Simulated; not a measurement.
Molecular dynamics, with input and output: ZnH2ClOF (part 1 of 3)

System: ZnH2ClOF.
Method: RHF/def2-SVP.

It belongs to a series of runs on one base structure; here: dynamics from the highest image of the converged band.

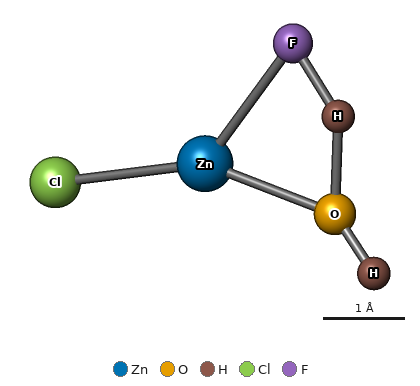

*The input geometry (ball-and-stick view, seen at a tilt). Sticks mark near contacts.*

Bond lengths as drawn: Cl–Zn 2.14 Å, F–H 1.09 Å, F–Zn 2.04 Å, H–O 0.94 to 1.24 Å and O–Zn 1.90 Å.

Input file
```yaml
crystal:
  periodic: [false, false, false]
  atoms:
    - { symbol: Zn, position_ang: [0.228915, 0.04394, -0.088904] }
    - { symbol: O, position_ang: [-0.054975, -0.096897, 1.780426] }
    - { symbol: H, position_ang: [-0.684767, -0.15358, 2.476881] }
    - { symbol: Cl, position_ang: [-0.365101, -0.086767, -2.144658] }
    - { symbol: F, position_ang: [1.889091, 0.546039, 0.982701] }
    - { symbol: H, position_ang: [1.122837, 0.300765, 1.713853] }
basis:
  gaussian: { orbitals: def2-SVP }
hamiltonian:
  xc: hf
md:
  timestep: 0.5
  n_steps: 200
  ensemble: nve
  temperature: 300.0
  initial_velocities: maxwell_boltzmann
  seed: 7084
```

Launched with:
```bash
dft run input.yaml --threads 1 --pin off --max-ram 2048MiB --backend cpu --events-out ev --progress --plain --runs-dir out
```

Log
```
Engine: dft, aarch64-unknown-linux-gnu
Functional definition: HF
  exchange = exact_x
  correlation = 0
879 factors; integrals over basis functions are off by at most 3.7e-4 eV
mean field evaluation 1: about -65639.6698 eV, gradient 3.9e1 eV
mean field evaluation 2: about -65639.8603 eV, gradient 3.9e1 eV
mean field evaluation 4: about -65642.6394 eV, gradient 2.4e0 eV
mean field evaluation 8: about -65642.6636 eV, gradient 1.6e-4 eV
mean field -65642.66356568 eV, -2412.3233918434 hartree, gradient 5.6e-5 eV, S^2 0.000000; 0 other end points of the search recorded, 0 dependent functions left out
the calculation of the forces begins
reference -65642.66356568 eV, -2412.3233918434 hartree; 33, 33 occupied and 54, 54 virtual orbitals, 879 factors
md step     0: t =     0.00 fs  T =   300.0 K  F+E_penalty+E_count = -65642.66356568 eV  E_kin = 0.155112 eV  conserved = -65642.50845368 eV  (35 SCF iters)
these checks for a lower state are left out or cut short: starts, cluster_reference, orbital_swaps, neighbouring_geometries, increment
879 factors; integrals over basis functions are off by at most 3.7e-4 eV
mean field evaluation 16: about -65642.6602 eV, gradient 1.4e-2 eV
mean field -65642.66016446 eV, -2412.3232668507 hartree, gradient 1.0e-5 eV, S^2 0.000000; 0 other end points of the search recorded, 0 dependent functions left out
the calculation of the forces begins
reference -65642.66016446 eV, -2412.3232668507 hartree; 33, 33 occupied and 54, 54 virtual orbitals, 879 factors
md step     1: t =     0.50 fs  T =   293.6 K  F+E_penalty+E_count = -65642.66016446 eV  E_kin = 0.151824 eV  conserved = -65642.50834066 eV  (39 SCF iters)
[... from here on the SCF iterations and repeated set-up lines of each step are left out, up to the last step ...]
md step     2: t =     1.00 fs  T =   277.9 K  F+E_penalty+E_count = -65642.65169912 eV  E_kin = 0.143680 eV  conserved = -65642.50801955 eV  (39 SCF iters)
md step     3: t =     1.50 fs  T =   261.8 K  F+E_penalty+E_count = -65642.64309099 eV  E_kin = 0.135387 eV  conserved = -65642.50770445 eV  (39 SCF iters)
md step     4: t =     2.00 fs  T =   254.3 K  F+E_penalty+E_count = -65642.63909820 eV  E_kin = 0.131462 eV  conserved = -65642.50763576 eV  (39 SCF iters)
md step     5: t =     2.50 fs  T =   257.1 K  F+E_penalty+E_count = -65642.64077049 eV  E_kin = 0.132910 eV  conserved = -65642.50786085 eV  (39 SCF iters)
md step     6: t =     3.00 fs  T =   264.1 K  F+E_penalty+E_count = -65642.64475498 eV  E_kin = 0.136566 eV  conserved = -65642.50818855 eV  (39 SCF iters)
md step     7: t =     3.50 fs  T =   266.4 K  F+E_penalty+E_count = -65642.64609547 eV  E_kin = 0.137722 eV  conserved = -65642.50837322 eV  (39 SCF iters)
md step     8: t =     4.00 fs  T =   258.4 K  F+E_penalty+E_count = -65642.64191341 eV  E_kin = 0.133603 eV  conserved = -65642.50831030 eV  (39 SCF iters)
md step     9: t =     4.50 fs  T =   241.8 K  F+E_penalty+E_count = -65642.63308475 eV  E_kin = 0.125017 eV  conserved = -65642.50806750 eV  (39 SCF iters)
md step    10: t =     5.00 fs  T =   223.4 K  F+E_penalty+E_count = -65642.62331074 eV  E_kin = 0.115517 eV  conserved = -65642.50779380 eV  (39 SCF iters)
md step    11: t =     5.50 fs  T =   211.2 K  F+E_penalty+E_count = -65642.61684569 eV  E_kin = 0.109221 eV  conserved = -65642.50762437 eV  (39 SCF iters)
md step    12: t =     6.00 fs  T =   210.3 K  F+E_penalty+E_count = -65642.61635380 eV  E_kin = 0.108722 eV  conserved = -65642.50763195 eV  (39 SCF iters)
md step    13: t =     6.50 fs  T =   220.3 K  F+E_penalty+E_count = -65642.62172685 eV  E_kin = 0.113913 eV  conserved = -65642.50781336 eV  (39 SCF iters)
md step    14: t =     7.00 fs  T =   236.0 K  F+E_penalty+E_count = -65642.63013620 eV  E_kin = 0.122046 eV  conserved = -65642.50809036 eV  (39 SCF iters)
md step    15: t =     7.50 fs  T =   249.5 K  F+E_penalty+E_count = -65642.63730540 eV  E_kin = 0.128980 eV  conserved = -65642.50832497 eV  (39 SCF iters)
md step    16: t =     8.00 fs  T =   254.0 K  F+E_penalty+E_count = -65642.63969722 eV  E_kin = 0.131326 eV  conserved = -65642.50837130 eV  (39 SCF iters)
md step    17: t =     8.50 fs  T =   248.7 K  F+E_penalty+E_count = -65642.63673661 eV  E_kin = 0.128565 eV  conserved = -65642.50817183 eV  (39 SCF iters)
md step    18: t =     9.00 fs  T =   239.3 K  F+E_penalty+E_count = -65642.63158718 eV  E_kin = 0.123744 eV  conserved = -65642.50784323 eV  (61 SCF iters)
md step    19: t =     9.50 fs  T =   235.3 K  F+E_penalty+E_count = -65642.62930250 eV  E_kin = 0.121668 eV  conserved = -65642.50763426 eV  (39 SCF iters)
md step    20: t =    10.00 fs  T =   242.5 K  F+E_penalty+E_count = -65642.63311421 eV  E_kin = 0.125391 eV  conserved = -65642.50772338 eV  (39 SCF iters)
md step    21: t =    10.50 fs  T =   258.7 K  F+E_penalty+E_count = -65642.64181372 eV  E_kin = 0.133766 eV  conserved = -65642.50804746 eV  (39 SCF iters)
md step    22: t =    11.00 fs  T =   275.3 K  F+E_penalty+E_count = -65642.65068261 eV  E_kin = 0.142323 eV  conserved = -65642.50835927 eV  (39 SCF iters)
md step    23: t =    11.50 fs  T =   283.7 K  F+E_penalty+E_count = -65642.65513896 eV  E_kin = 0.146691 eV  conserved = -65642.50844817 eV  (39 SCF iters)
md step    24: t =    12.00 fs  T =   281.7 K  F+E_penalty+E_count = -65642.65393555 eV  E_kin = 0.145656 eV  conserved = -65642.50827944 eV  (39 SCF iters)
md step    25: t =    12.50 fs  T =   274.3 K  F+E_penalty+E_count = -65642.64976923 eV  E_kin = 0.141800 eV  conserved = -65642.50796920 eV  (39 SCF iters)
md step    26: t =    13.00 fs  T =   270.5 K  F+E_penalty+E_count = -65642.64754516 eV  E_kin = 0.139860 eV  conserved = -65642.50768499 eV  (39 SCF iters)
md step    27: t =    13.50 fs  T =   278.9 K  F+E_penalty+E_count = -65642.65175840 eV  E_kin = 0.144193 eV  conserved = -65642.50756519 eV  (39 SCF iters)
md step    28: t =    14.00 fs  T =   302.9 K  F+E_penalty+E_count = -65642.66429479 eV  E_kin = 0.156620 eV  conserved = -65642.50767479 eV  (39 SCF iters)
md step    29: t =    14.50 fs  T =   339.3 K  F+E_penalty+E_count = -65642.68341707 eV  E_kin = 0.175435 eV  conserved = -65642.50798181 eV  (39 SCF iters)
md step    30: t =    15.00 fs  T =   379.0 K  F+E_penalty+E_count = -65642.70431227 eV  E_kin = 0.195956 eV  conserved = -65642.50835656 eV  (39 SCF iters)
md step    31: t =    15.50 fs  T =   411.1 K  F+E_penalty+E_count = -65642.72117208 eV  E_kin = 0.212562 eV  conserved = -65642.50861022 eV  (39 SCF iters)
md step    32: t =    16.00 fs  T =   428.5 K  F+E_penalty+E_count = -65642.73012442 eV  E_kin = 0.221535 eV  conserved = -65642.50858923 eV  (39 SCF iters)
md step    33: t =    16.50 fs  T =   431.8 K  F+E_penalty+E_count = -65642.73153227 eV  E_kin = 0.223241 eV  conserved = -65642.50829093 eV  (39 SCF iters)
md step    34: t =    17.00 fs  T =   429.4 K  F+E_penalty+E_count = -65642.72994607 eV  E_kin = 0.222041 eV  conserved = -65642.50790474 eV  (39 SCF iters)
md step    35: t =    17.50 fs  T =   432.3 K  F+E_penalty+E_count = -65642.73121668 eV  E_kin = 0.223529 eV  conserved = -65642.50768756 eV  (39 SCF iters)
md step    36: t =    18.00 fs  T =   446.6 K  F+E_penalty+E_count = -65642.73867257 eV  E_kin = 0.230922 eV  conserved = -65642.50775053 eV  (39 SCF iters)
md step    37: t =    18.50 fs  T =   470.9 K  F+E_penalty+E_count = -65642.75145313 eV  E_kin = 0.243476 eV  conserved = -65642.50797684 eV  (39 SCF iters)
md step    38: t =    19.00 fs  T =   499.0 K  F+E_penalty+E_count = -65642.76617165 eV  E_kin = 0.258011 eV  conserved = -65642.50816068 eV  (39 SCF iters)
md step    39: t =    19.50 fs  T =   525.6 K  F+E_penalty+E_count = -65642.77996539 eV  E_kin = 0.271774 eV  conserved = -65642.50819141 eV  (39 SCF iters)
md step    40: t =    20.00 fs  T =   549.6 K  F+E_penalty+E_count = -65642.79224785 eV  E_kin = 0.284145 eV  conserved = -65642.50810273 eV  (39 SCF iters)
md step    41: t =    20.50 fs  T =   573.1 K  F+E_penalty+E_count = -65642.80432304 eV  E_kin = 0.296326 eV  conserved = -65642.50799747 eV  (39 SCF iters)
md step    42: t =    21.00 fs  T =   599.4 K  F+E_penalty+E_count = -65642.81787332 eV  E_kin = 0.309916 eV  conserved = -65642.50795705 eV  (39 SCF iters)
md step    43: t =    21.50 fs  T =   629.9 K  F+E_penalty+E_count = -65642.83368257 eV  E_kin = 0.325683 eV  conserved = -65642.50799913 eV  (39 SCF iters)
md step    44: t =    22.00 fs  T =   663.8 K  F+E_penalty+E_count = -65642.85128065 eV  E_kin = 0.343191 eV  conserved = -65642.50809013 eV  (39 SCF iters)
md step    45: t =    22.50 fs  T =   698.6 K  F+E_penalty+E_count = -65642.86939066 eV  E_kin = 0.361209 eV  conserved = -65642.50818169 eV  (39 SCF iters)
md step    46: t =    23.00 fs  T =   731.9 K  F+E_penalty+E_count = -65642.88665954 eV  E_kin = 0.378421 eV  conserved = -65642.50823820 eV  (39 SCF iters)
md step    47: t =    23.50 fs  T =   762.1 K  F+E_penalty+E_count = -65642.90226167 eV  E_kin = 0.394028 eV  conserved = -65642.50823386 eV  (39 SCF iters)
md step    48: t =    24.00 fs  T =   789.5 K  F+E_penalty+E_count = -65642.91634734 eV  E_kin = 0.408198 eV  conserved = -65642.50814892 eV  (39 SCF iters)
md step    49: t =    24.50 fs  T =   816.8 K  F+E_penalty+E_count = -65642.93031032 eV  E_kin = 0.422305 eV  conserved = -65642.50800547 eV  (39 SCF iters)
md step    50: t =    25.00 fs  T =   848.0 K  F+E_penalty+E_count = -65642.94633806 eV  E_kin = 0.438429 eV  conserved = -65642.50790889 eV  (63 SCF iters)
md step    51: t =    25.50 fs  T =   885.4 K  F+E_penalty+E_count = -65642.96577995 eV  E_kin = 0.457796 eV  conserved = -65642.50798389 eV  (39 SCF iters)
md step    52: t =    26.00 fs  T =   926.7 K  F+E_penalty+E_count = -65642.98735667 eV  E_kin = 0.479129 eV  conserved = -65642.50822741 eV  (39 SCF iters)
md step    53: t =    26.50 fs  T =   964.7 K  F+E_penalty+E_count = -65643.00728232 eV  E_kin = 0.498812 eV  conserved = -65642.50847075 eV  (39 SCF iters)
md step    54: t =    27.00 fs  T =   992.7 K  F+E_penalty+E_count = -65643.02178238 eV  E_kin = 0.513258 eV  conserved = -65642.50852487 eV  (39 SCF iters)
md step    55: t =    27.50 fs  T =  1008.8 K  F+E_penalty+E_count = -65643.02992788 eV  E_kin = 0.521589 eV  conserved = -65642.50833872 eV  (39 SCF iters)
md step    56: t =    28.00 fs  T =  1018.2 K  F+E_penalty+E_count = -65643.03447111 eV  E_kin = 0.526456 eV  conserved = -65642.50801521 eV  (40 SCF iters)
md step    57: t =    28.50 fs  T =  1030.1 K  F+E_penalty+E_count = -65643.04034312 eV  E_kin = 0.532622 eV  conserved = -65642.50772112 eV  (39 SCF iters)
md step    58: t =    29.00 fs  T =  1053.1 K  F+E_penalty+E_count = -65643.05208784 eV  E_kin = 0.544492 eV  conserved = -65642.50759600 eV  (39 SCF iters)
md step    59: t =    29.50 fs  T =  1090.7 K  F+E_penalty+E_count = -65643.07165150 eV  E_kin = 0.563947 eV  conserved = -65642.50770478 eV  (39 SCF iters)
md step    60: t =    30.00 fs  T =  1139.8 K  F+E_penalty+E_count = -65643.09734360 eV  E_kin = 0.589322 eV  conserved = -65642.50802136 eV  (39 SCF iters)
md step    61: t =    30.50 fs  T =  1191.1 K  F+E_penalty+E_count = -65643.12427003 eV  E_kin = 0.615841 eV  conserved = -65642.50842866 eV  (39 SCF iters)
md step    62: t =    31.00 fs  T =  1233.0 K  F+E_penalty+E_count = -65643.14622983 eV  E_kin = 0.637492 eV  conserved = -65642.50873830 eV  (39 SCF iters)
md step    63: t =    31.50 fs  T =  1257.0 K  F+E_penalty+E_count = -65643.15867557 eV  E_kin = 0.649917 eV  conserved = -65642.50875901 eV  (39 SCF iters)
md step    64: t =    32.00 fs  T =  1263.3 K  F+E_penalty+E_count = -65643.16159563 eV  E_kin = 0.653175 eV  conserved = -65642.50842054 eV  (39 SCF iters)
md step    65: t =    32.50 fs  T =  1262.1 K  F+E_penalty+E_count = -65643.16042279 eV  E_kin = 0.652537 eV  conserved = -65642.50788557 eV  (39 SCF iters)
md step    66: t =    33.00 fs  T =  1268.6 K  F+E_penalty+E_count = -65643.16341090 eV  E_kin = 0.655902 eV  conserved = -65642.50750898 eV  (39 SCF iters)
md step    67: t =    33.50 fs  T =  1293.3 K  F+E_penalty+E_count = -65643.17627275 eV  E_kin = 0.668688 eV  conserved = -65642.50758463 eV  (39 SCF iters)
md step    68: t =    34.00 fs  T =  1334.1 K  F+E_penalty+E_count = -65643.19785909 eV  E_kin = 0.689782 eV  conserved = -65642.50807755 eV  (39 SCF iters)
md step    69: t =    34.50 fs  T =  1377.1 K  F+E_penalty+E_count = -65643.22068402 eV  E_kin = 0.712039 eV  conserved = -65642.50864525 eV  (39 SCF iters)
md step    70: t =    35.00 fs  T =  1406.2 K  F+E_penalty+E_count = -65643.23600256 eV  E_kin = 0.727074 eV  conserved = -65642.50892843 eV  (39 SCF iters)
md step    71: t =    35.50 fs  T =  1412.8 K  F+E_penalty+E_count = -65643.23925886 eV  E_kin = 0.730457 eV  conserved = -65642.50880198 eV  (39 SCF iters)
md step    72: t =    36.00 fs  T =  1399.8 K  F+E_penalty+E_count = -65643.23216298 eV  E_kin = 0.723776 eV  conserved = -65642.50838681 eV  (39 SCF iters)
md step    73: t =    36.50 fs  T =  1379.2 K  F+E_penalty+E_count = -65643.22099839 eV  E_kin = 0.713084 eV  conserved = -65642.50791398 eV  (39 SCF iters)
md step    74: t =    37.00 fs  T =  1364.5 K  F+E_penalty+E_count = -65643.21308885 eV  E_kin = 0.705495 eV  conserved = -65642.50759405 eV  (39 SCF iters)
md step    75: t =    37.50 fs  T =  1365.3 K  F+E_penalty+E_count = -65643.21345769 eV  E_kin = 0.705907 eV  conserved = -65642.50755078 eV  (40 SCF iters)
md step    76: t =    38.00 fs  T =  1382.9 K  F+E_penalty+E_count = -65643.22280543 eV  E_kin = 0.715001 eV  conserved = -65642.50780479 eV  (39 SCF iters)
md step    77: t =    38.50 fs  T =  1409.8 K  F+E_penalty+E_count = -65643.23718837 eV  E_kin = 0.728922 eV  conserved = -65642.50826664 eV  (39 SCF iters)
md step    78: t =    39.00 fs  T =  1432.7 K  F+E_penalty+E_count = -65643.24949379 eV  E_kin = 0.740750 eV  conserved = -65642.50874379 eV  (39 SCF iters)
md step    79: t =    39.50 fs  T =  1438.1 K  F+E_penalty+E_count = -65643.25253450 eV  E_kin = 0.743548 eV  conserved = -65642.50898663 eV  (39 SCF iters)
md step    80: t =    40.00 fs  T =  1419.8 K  F+E_penalty+E_count = -65643.24290744 eV  E_kin = 0.734097 eV  conserved = -65642.50881091 eV  (39 SCF iters)
md step    81: t =    40.50 fs  T =  1383.6 K  F+E_penalty+E_count = -65643.22365825 eV  E_kin = 0.715393 eV  conserved = -65642.50826536 eV  (39 SCF iters)
md step    82: t =    41.00 fs  T =  1345.4 K  F+E_penalty+E_count = -65643.20331758 eV  E_kin = 0.695627 eV  conserved = -65642.50769012 eV  (39 SCF iters)
md step    83: t =    41.50 fs  T =  1321.3 K  F+E_penalty+E_count = -65643.19067237 eV  E_kin = 0.683163 eV  conserved = -65642.50750978 eV  (63 SCF iters)
md step    84: t =    42.00 fs  T =  1316.3 K  F+E_penalty+E_count = -65643.18846581 eV  E_kin = 0.680592 eV  conserved = -65642.50787384 eV  (39 SCF iters)
md step    85: t =    42.50 fs  T =  1320.4 K  F+E_penalty+E_count = -65643.19121956 eV  E_kin = 0.682704 eV  conserved = -65642.50851597 eV  (39 SCF iters)
md step    86: t =    43.00 fs  T =  1315.5 K  F+E_penalty+E_count = -65643.18916382 eV  E_kin = 0.680167 eV  conserved = -65642.50899640 eV  (39 SCF iters)
md step    87: t =    43.50 fs  T =  1287.7 K  F+E_penalty+E_count = -65643.17482477 eV  E_kin = 0.665777 eV  conserved = -65642.50904741 eV  (39 SCF iters)
md step    88: t =    44.00 fs  T =  1234.9 K  F+E_penalty+E_count = -65643.14721329 eV  E_kin = 0.638515 eV  conserved = -65642.50869854 eV  (40 SCF iters)
md step    89: t =    44.50 fs  T =  1167.0 K  F+E_penalty+E_count = -65643.11157573 eV  E_kin = 0.603405 eV  conserved = -65642.50817104 eV  (40 SCF iters)
md step    90: t =    45.00 fs  T =  1099.3 K  F+E_penalty+E_count = -65643.07609229 eV  E_kin = 0.568380 eV  conserved = -65642.50771221 eV  (39 SCF iters)
md step    91: t =    45.50 fs  T =  1045.3 K  F+E_penalty+E_count = -65643.04796722 eV  E_kin = 0.540467 eV  conserved = -65642.50749973 eV  (39 SCF iters)
md step    92: t =    46.00 fs  T =  1011.5 K  F+E_penalty+E_count = -65643.03056658 eV  E_kin = 0.522965 eV  conserved = -65642.50760141 eV  (39 SCF iters)
md step    93: t =    46.50 fs  T =   994.8 K  F+E_penalty+E_count = -65643.02231034 eV  E_kin = 0.514342 eV  conserved = -65642.50796793 eV  (39 SCF iters)
md step    94: t =    47.00 fs  T =   984.5 K  F+E_penalty+E_count = -65643.01748768 eV  E_kin = 0.509052 eV  conserved = -65642.50843612 eV  (39 SCF iters)
md step    95: t =    47.50 fs  T =   967.3 K  F+E_penalty+E_count = -65643.00890060 eV  E_kin = 0.500140 eV  conserved = -65642.50876079 eV  (39 SCF iters)
md step    96: t =    48.00 fs  T =   934.2 K  F+E_penalty+E_count = -65642.99171464 eV  E_kin = 0.483001 eV  conserved = -65642.50871339 eV  (40 SCF iters)
md step    97: t =    48.50 fs  T =   887.0 K  F+E_penalty+E_count = -65642.96687983 eV  E_kin = 0.458633 eV  conserved = -65642.50824682 eV  (39 SCF iters)
md step    98: t =    49.00 fs  T =   839.5 K  F+E_penalty+E_count = -65642.94165339 eV  E_kin = 0.434044 eV  conserved = -65642.50760962 eV  (39 SCF iters)
md step    99: t =    49.50 fs  T =   809.4 K  F+E_penalty+E_count = -65642.92570578 eV  E_kin = 0.418472 eV  conserved = -65642.50723338 eV  (39 SCF iters)
md step   100: t =    50.00 fs  T =   807.0 K  F+E_penalty+E_count = -65642.92465783 eV  E_kin = 0.417257 eV  conserved = -65642.50740106 eV  (39 SCF iters)
md step   101: t =    50.50 fs  T =   827.7 K  F+E_penalty+E_count = -65642.93594377 eV  E_kin = 0.427951 eV  conserved = -65642.50799253 eV  (39 SCF iters)
md step   102: t =    51.00 fs  T =   854.9 K  F+E_penalty+E_count = -65642.95059652 eV  E_kin = 0.442001 eV  conserved = -65642.50859510 eV  (38 SCF iters)
md step   103: t =    51.50 fs  T =   871.4 K  F+E_penalty+E_count = -65642.95939212 eV  E_kin = 0.450547 eV  conserved = -65642.50884531 eV  (38 SCF iters)
md step   104: t =    52.00 fs  T =   869.8 K  F+E_penalty+E_count = -65642.95838844 eV  E_kin = 0.449730 eV  conserved = -65642.50865875 eV  (38 SCF iters)
md step   105: t =    52.50 fs  T =   855.2 K  F+E_penalty+E_count = -65642.95036676 eV  E_kin = 0.442164 eV  conserved = -65642.50820295 eV  (38 SCF iters)
md step   106: t =    53.00 fs  T =   840.6 K  F+E_penalty+E_count = -65642.94238172 eV  E_kin = 0.434644 eV  conserved = -65642.50773797 eV  (39 SCF iters)
md step   107: t =    53.50 fs  T =   839.9 K  F+E_penalty+E_count = -65642.94173595 eV  E_kin = 0.434256 eV  conserved = -65642.50747976 eV  (39 SCF iters)
md step   108: t =    54.00 fs  T =   860.7 K  F+E_penalty+E_count = -65642.95252780 eV  E_kin = 0.444991 eV  conserved = -65642.50753635 eV  (39 SCF iters)
```

Cost: the run behind this (6 atoms in its input) needed 4.4 min of wall time on one thread of Arm Neoverse V2, with a peak memory of 0.17 GiB. The host was shared with other jobs. The program was a development build.
